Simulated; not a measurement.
**Run report: MgCl2O8, field-gradient calculation (part 2 of 2)**

MgCl2O8 (P2₁/c, 22 atoms in the cell); DFT, PBE, plane-wave PAW, default files, scalar-relativistic, no spin polarisation; cutoff 420 eV, 5×3×3 k-mesh, Fermi–Dirac smearing of 0.02 eV. It belongs to a series of runs on one base structure; here: z stretched by -4 %.

Geometry of the input (Å; fractional positions):
```
4.8571  0.0000  0.0000
0.0000  8.4172  0.0000
-3.7893  0.0000  6.6251
Mg 0.0000  0.0000  0.0000
Mg 0.0000  0.5000  0.5000
Cl 0.3088  0.3310  0.2478
Cl 0.6912  0.8310  0.2522
Cl 0.6912  0.6690  0.7522
Cl 0.3088  0.1690  0.7478
O  0.2793  0.1594  0.2135
O  0.7207  0.6594  0.2865
O  0.7207  0.8406  0.7865
O  0.2793  0.3406  0.7135
O  0.0543  0.3810  0.2862
O  0.9457  0.8810  0.2138
O  0.9457  0.6190  0.7138
O  0.0543  0.1190  0.7862
O  0.6095  0.3559  0.4267
O  0.3905  0.8559  0.0733
O  0.3905  0.6441  0.5733
O  0.6095  0.1441  0.9267
O  0.2967  0.4144  0.0870
O  0.7033  0.9144  0.4130
O  0.7033  0.5856  0.9130
O  0.2967  0.0856  0.5870
```

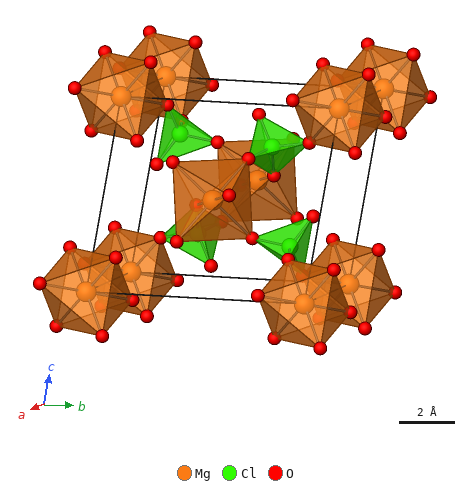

**Figure 1.** The structure as given in the input (polyhedral view of the cell of the calculation, seen slightly off an axis; polyhedra are completed across the faces of the cell).

**What the program printed, continued**
```
--- PAW observables at the nuclei: V_zz in 10²¹ V/m², potentials from the cell's mean, atoms counted from 1 ---
  atom   1  Mg V_zz =    -0.617704   η = 0.9791   by run symmetry: allowed   C_q = -2.9782 MHz
            electrostatic potential = -1098.976296 V   contact ρ = 7795.236139 e/Å³
  atom   2  Mg V_zz =    -0.617704   η = 0.9791   by run symmetry: allowed   C_q = -2.9782 MHz
            electrostatic potential = -1098.976296 V   contact ρ = 7795.236139 e/Å³
  atom   3  Cl V_zz =    -2.633175   η = 0.5148   by run symmetry: allowed   C_q = +5.1649 MHz
            electrostatic potential = -1762.764643 V   contact ρ = 24086.287722 e/Å³
  atom   4  Cl V_zz =    -2.633175   η = 0.5148   by run symmetry: allowed   C_q = +5.1649 MHz
            electrostatic potential = -1762.764643 V   contact ρ = 24086.287722 e/Å³
  atom   5  Cl V_zz =    -2.633175   η = 0.5148   by run symmetry: allowed   C_q = +5.1649 MHz
            electrostatic potential = -1762.764643 V   contact ρ = 24086.287722 e/Å³
  atom   6  Cl V_zz =    -2.633175   η = 0.5148   by run symmetry: allowed   C_q = +5.1649 MHz
            electrostatic potential = -1762.764643 V   contact ρ = 24086.287722 e/Å³
  atom   7  O  V_zz =   +19.742018   η = 0.0642   by run symmetry: allowed   C_q = -12.2109 MHz
            electrostatic potential = -618.142520 V   contact ρ = 2158.791803 e/Å³
  atom   8  O  V_zz =   +19.742018   η = 0.0642   by run symmetry: allowed   C_q = -12.2109 MHz
            electrostatic potential = -618.142520 V   contact ρ = 2158.791803 e/Å³
  atom   9  O  V_zz =   +19.742018   η = 0.0642   by run symmetry: allowed   C_q = -12.2109 MHz
            electrostatic potential = -618.142520 V   contact ρ = 2158.791803 e/Å³
  atom  10  O  V_zz =   +19.742018   η = 0.0642   by run symmetry: allowed   C_q = -12.2109 MHz
            electrostatic potential = -618.142520 V   contact ρ = 2158.791803 e/Å³
  atom  11  O  V_zz =   +19.757586   η = 0.0980   by run symmetry: allowed   C_q = -12.2205 MHz
            electrostatic potential = -618.127317 V   contact ρ = 2158.862214 e/Å³
  atom  12  O  V_zz =   +19.757586   η = 0.0980   by run symmetry: allowed   C_q = -12.2205 MHz
            electrostatic potential = -618.127317 V   contact ρ = 2158.862214 e/Å³
  atom  13  O  V_zz =   +19.757586   η = 0.0980   by run symmetry: allowed   C_q = -12.2205 MHz
            electrostatic potential = -618.127317 V   contact ρ = 2158.862214 e/Å³
  atom  14  O  V_zz =   +19.757586   η = 0.0980   by run symmetry: allowed   C_q = -12.2205 MHz
            electrostatic potential = -618.127317 V   contact ρ = 2158.862214 e/Å³
  atom  15  O  V_zz =   +18.584481   η = 0.0060   by run symmetry: allowed   C_q = -11.4949 MHz
            electrostatic potential = -618.019193 V   contact ρ = 2158.648260 e/Å³
  atom  16  O  V_zz =   +18.584481   η = 0.0060   by run symmetry: allowed   C_q = -11.4949 MHz
            electrostatic potential = -618.019193 V   contact ρ = 2158.648260 e/Å³
  atom  17  O  V_zz =   +18.584481   η = 0.0060   by run symmetry: allowed   C_q = -11.4949 MHz
            electrostatic potential = -618.019193 V   contact ρ = 2158.648260 e/Å³
  atom  18  O  V_zz =   +18.584481   η = 0.0060   by run symmetry: allowed   C_q = -11.4949 MHz
            electrostatic potential = -618.019193 V   contact ρ = 2158.648260 e/Å³
  atom  19  O  V_zz =   +16.557471   η = 0.0326   by run symmetry: allowed   C_q = -10.2412 MHz
            electrostatic potential = -618.362318 V   contact ρ = 2161.406357 e/Å³
  atom  20  O  V_zz =   +16.557471   η = 0.0326   by run symmetry: allowed   C_q = -10.2412 MHz
            electrostatic potential = -618.362318 V   contact ρ = 2161.406357 e/Å³
  atom  21  O  V_zz =   +16.557471   η = 0.0326   by run symmetry: allowed   C_q = -10.2412 MHz
            electrostatic potential = -618.362318 V   contact ρ = 2161.406357 e/Å³
  atom  22  O  V_zz =   +16.557471   η = 0.0326   by run symmetry: allowed   C_q = -10.2412 MHz
            electrostatic potential = -618.362318 V   contact ρ = 2161.406357 e/Å³
--- Band table (eV; the first three rows and the last of 16) ---
  k-point 0: bands = ["-70.2707", "-70.2707", "-37.0466", "-37.0465", "-37.0308", "-37.0308", "-37.0169", "-37.0169", "-23.8798", "-23.8237", "-23.7932", "-23.7906", "-17.7996", "-17.7236", "-17.7119", "-17.6788", "-17.4049", "-17.3326", "-17.3082", "-17.2747", "-17.1139", "-17.0438", "-17.0209", "-16.9726", "-8.1825", "-7.3606", "-7.2647", "-7.1334", "-5.3563", "-5.1400", "-4.9948", "-4.8913", "-4.8868", "-4.8495", "-4.8466", "-4.5999", "-4.3610", "-4.1151", "-3.9919", "-3.9693", "-1.3561", "-1.0876", "-1.0412", "-1.0185", "-0.9402", "-0.8339", "-0.5619", "-0.4826", "-0.3605", "-0.3365", "-0.2912", "-0.2486", "-0.1720", "-0.0325", "0.0816", "0.2128", "0.4655", "0.4802", "0.5369", "0.6146", "1.7680", "1.7892", "1.9616", "1.9671", "1.9887", "2.0384", "2.2333", "2.2830", "2.3084", "2.4668", "2.5390", "2.6459", "8.5579", "9.6088", "9.8344", "9.9541", "10.1927", "10.4100", "10.4316", "10.5375", "10.6155", "10.6300", "10.7575", "10.8749", "10.9315", "11.1530", "11.2965", "11.4575", "12.6246", "13.0789", "13.1913", "13.6959", "14.3349", "15.2269"]
  k-point 1: bands = ["-70.2707", "-70.2707", "-37.0466", "-37.0465", "-37.0308", "-37.0308", "-37.0169", "-37.0169", "-23.8579", "-23.8160", "-23.8134", "-23.8006", "-17.7722", "-17.7350", "-17.7217", "-17.7025", "-17.3705", "-17.3251", "-17.3168", "-17.2876", "-17.0939", "-17.0466", "-17.0244", "-16.9887", "-8.0041", "-7.6031", "-7.2303", "-7.1589", "-5.3066", "-5.2076", "-4.9789", "-4.9334", "-4.8899", "-4.8811", "-4.7464", "-4.6360", "-4.2448", "-4.0762", "-4.0683", "-3.9888", "-1.3107", "-1.2633", "-0.9846", "-0.8844", "-0.8357", "-0.7046", "-0.6187", "-0.5261", "-0.4570", "-0.3475", "-0.2997", "-0.0517", "-0.0281", "0.0634", "0.0993", "0.1624", "0.2073", "0.3724", "0.4919", "0.4977", "1.7507", "1.8594", "1.9160", "1.9777", "2.0701", "2.0790", "2.1067", "2.2134", "2.3618", "2.4991", "2.5067", "2.5854", "8.8592", "9.3616", "9.8894", "9.9537", "10.4059", "10.4253", "10.4361", "10.5405", "10.5967", "10.7030", "10.7614", "11.0028", "11.0508", "11.2123", "11.2864", "11.3675", "12.4738", "12.6733", "13.4545", "13.9509", "14.1909", "14.8350"]
  k-point 2: bands = ["-70.2707", "-70.2707", "-37.0466", "-37.0465", "-37.0308", "-37.0308", "-37.0169", "-37.0169", "-23.8678", "-23.8409", "-23.7895", "-23.7894", "-17.7861", "-17.7539", "-17.6916", "-17.6809", "-17.3789", "-17.3427", "-17.3017", "-17.2846", "-17.1040", "-17.0694", "-17.0090", "-16.9847", "-8.0037", "-7.5837", "-7.2720", "-7.1211", "-5.2757", "-5.1038", "-5.0761", "-4.9625", "-4.8815", "-4.8646", "-4.7597", "-4.6512", "-4.3022", "-4.1819", "-3.9845", "-3.9713", "-1.2196", "-1.1044", "-0.9888", "-0.8798", "-0.8458", "-0.7153", "-0.6896", "-0.6035", "-0.5512", "-0.4033", "-0.2398", "-0.1472", "-0.0894", "-0.0362", "0.0583", "0.2138", "0.3245", "0.4211", "0.5276", "0.5836", "1.7781", "1.7894", "1.9892", "2.0300", "2.0887", "2.1796", "2.1951", "2.2399", "2.2541", "2.3932", "2.5041", "2.5565", "8.9196", "9.5876", "9.7153", "9.8793", "10.1849", "10.2712", "10.4403", "10.5079", "10.5981", "10.6699", "10.7327", "10.8419", "11.0334", "11.2020", "11.2867", "11.3869", "12.6815", "12.8755", "13.3204", "13.7775", "14.5205", "15.1020"]
  k-point 15: bands = ["-70.2707", "-70.2707", "-37.0466", "-37.0466", "-37.0309", "-37.0309", "-37.0169", "-37.0169", "-23.8350", "-23.8203", "-23.7989", "-23.7916", "-17.7602", "-17.7410", "-17.7031", "-17.6904", "-17.4213", "-17.4157", "-17.3545", "-17.3529", "-17.0738", "-17.0570", "-17.0292", "-17.0123", "-7.4858", "-7.2835", "-7.1242", "-7.1028", "-5.4649", "-5.3712", "-4.9683", "-4.9407", "-4.8476", "-4.7995", "-4.7016", "-4.6487", "-4.2164", "-4.1503", "-3.9901", "-3.9496", "-1.2332", "-1.1583", "-1.0869", "-0.9765", "-0.8365", "-0.8090", "-0.6508", "-0.5749", "-0.5601", "-0.4947", "-0.3799", "-0.3205", "-0.2557", "-0.1858", "-0.0353", "0.0728", "0.1430", "0.1714", "0.4054", "0.4517", "1.8799", "1.9070", "2.0333", "2.0906", "2.1280", "2.1707", "2.2480", "2.3146", "2.3195", "2.3669", "2.4513", "2.5151", "9.6694", "9.8627", "9.9678", "10.0877", "10.2409", "10.3765", "10.4935", "10.6243", "10.6671", "10.7437", "10.7608", "10.8038", "10.9848", "11.1248", "11.2512", "11.2599", "12.8225", "13.1154", "13.7433", "13.8294", "14.4099", "14.6018"]
--- Löwdin populations: 22 sites ---
  site symbol       q [e]
     0     Mg      8.3886
     1     Mg      8.3886
     2     Cl      4.2601
     3     Cl      4.2601
     4     Cl      4.2601
     5     Cl      4.2601
     6      O      6.7393
     7      O      6.7393
     8      O      6.7393
     9      O      6.7393
    10      O      6.7435
    11      O      6.7435
    12      O      6.7435
    13      O      6.7435
    14      O      6.7392
    15      O      6.7392
    16      O      6.7392
    17      O      6.7392
    18      O      6.5762
    19      O      6.5762
    20      O      6.5762
    21      O      6.5762
  spilling = 0.020760 (of n_electrons = 144.000000)
```

**File populations.tsv**
```
# site	symbol	l	j	q
# orbitals = lowdin
# n_electrons = 144.000000
# spilling = 0.020760
0	Mg	0_2S	-	1.998655
0	Mg	0_3S	-	0.390276
0	Mg	1_2P	-	5.999710
1	Mg	0_2S	-	1.998655
1	Mg	0_3S	-	0.390276
1	Mg	1_2P	-	5.999710
2	Cl	0_3S	-	1.213147
2	Cl	1_3P	-	3.046937
3	Cl	0_3S	-	1.213147
3	Cl	1_3P	-	3.046937
4	Cl	0_3S	-	1.213147
4	Cl	1_3P	-	3.046937
5	Cl	0_3S	-	1.213147
5	Cl	1_3P	-	3.046937
6	O	0_2S	-	1.805522
6	O	1_2P	-	4.933790
7	O	0_2S	-	1.805522
7	O	1_2P	-	4.933790
8	O	0_2S	-	1.805522
8	O	1_2P	-	4.933790
9	O	0_2S	-	1.805522
9	O	1_2P	-	4.933790
10	O	0_2S	-	1.808446
10	O	1_2P	-	4.935048
11	O	0_2S	-	1.808446
11	O	1_2P	-	4.935048
12	O	0_2S	-	1.808446
12	O	1_2P	-	4.935048
13	O	0_2S	-	1.808446
13	O	1_2P	-	4.935048
14	O	0_2S	-	1.798077
14	O	1_2P	-	4.941141
15	O	0_2S	-	1.798077
15	O	1_2P	-	4.941141
16	O	0_2S	-	1.798077
16	O	1_2P	-	4.941141
17	O	0_2S	-	1.798077
17	O	1_2P	-	4.941141
18	O	0_2S	-	1.819195
18	O	1_2P	-	4.757029
19	O	0_2S	-	1.819195
19	O	1_2P	-	4.757029
20	O	0_2S	-	1.819195
20	O	1_2P	-	4.757029
21	O	0_2S	-	1.819195
21	O	1_2P	-	4.757029
```

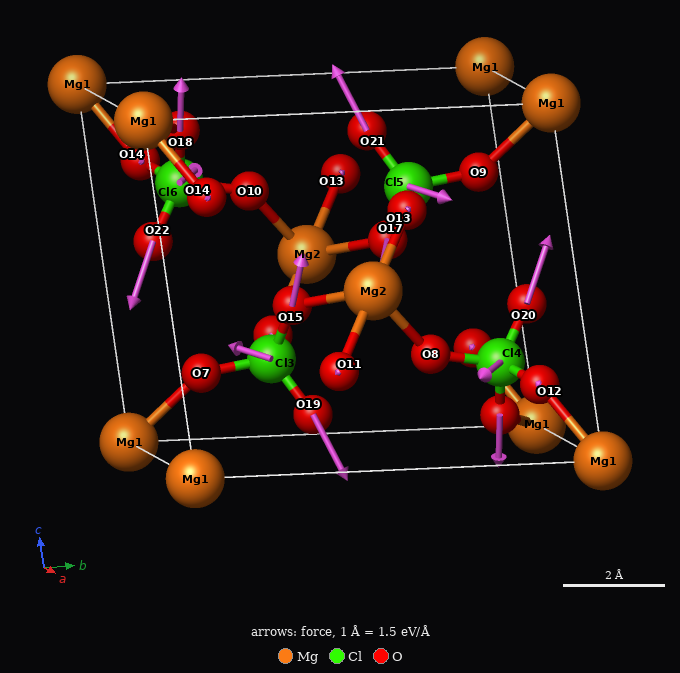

**Figure 2.** Forces on the atoms as pink arrows (ball-and-stick view of the cell of the calculation, seen slightly off an axis; atoms are numbered from 1 in the order of the input); the smallest are left out. The largest act on O19, O20, O21, O22 (2.24 eV/Å); O15, O16, O17, O18 (1.86 eV/Å); all 4 Cl atoms (1.63 eV/Å). The geometry is not a stationary point of this energy.

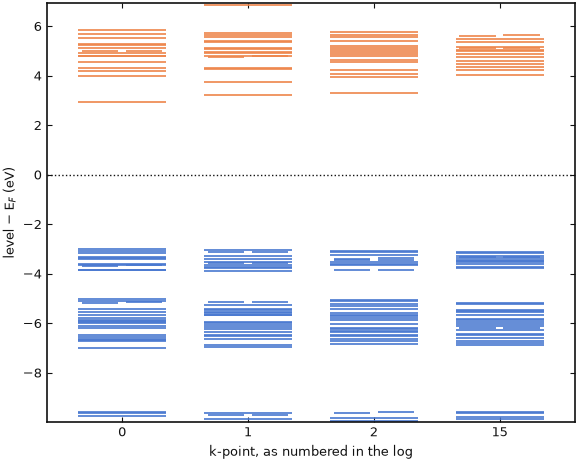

**Figure 3.** Kohn–Sham levels near the Fermi level (dotted) at the few k-points that the log prints; levels within 0.02 eV of each other stand side by side. Among these points the highest filled and lowest empty levels are 5.91 eV apart; the gap on the full mesh, 5.87 eV, has an edge at a point that isn't printed.

**Results in brief**

| quantity | value |
| --- | --- |
| outcome | converged |
| space group (tolerance 0.01 Å) | P2₁/c (14) |
| electrons treated | 144 |
| free energy | −17213.5455 eV |
| Fermi energy | 5.632 eV |
| gap on the k-point mesh | 5.87 eV |
| pressure | 8.90 GPa |
| field gradient V_zz (10²¹ V/m²) | Mg −0.62, Mg −0.62, Cl −2.63, Cl −2.63, Cl −2.63, Cl −2.63, O 19.74, O 19.74 (the first 8 of 22 sites) |
| largest force (length of the vector) | 2.242 eV/Å |
| wall time | 42 s (CPU time 82 s) |
| peak memory | 0.78 GiB |

Hardware: 2 threads of Arm Neoverse N1. The host was shared with other jobs. The program was a development build.
